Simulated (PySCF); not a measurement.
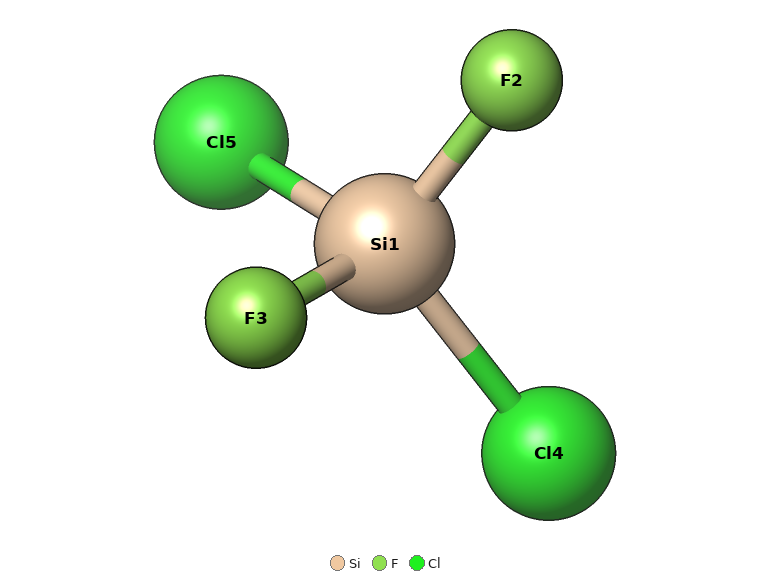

The geometry was computed by an optimisation with PBE0-D3(BJ)/def2-SVP. No frequency run is at hand to confirm it as a minimum. Properties computed with B3LYP/pcJ-1 indirect spin-spin coupling, non-relativistic, gas phase (PySCF 2.14.0). Isotopes: 19F, 29Si.

Give the spin–spin coupling constants of these pairs, with the number of bonds between them: Si1/F2, Si1/F3, F2/F3.

```json
{"pair": "Si1, F2", "bonds apart": "1", "J (Hz)": "478.2"}
{"pair": "Si1, F3", "bonds apart": "1", "J (Hz)": "477.5"}
{"pair": "F2, F3", "bonds apart": "2", "J (Hz)": "−144.4"}
```

Density functionals are unreliable for couplings to fluorine, so those rows may be far off.

Time and hardware: the B3LYP/pcJ-1 indirect spin-spin coupling run behind this (5 atoms in its input) took 12 s of wall time on one thread (processor not recorded).
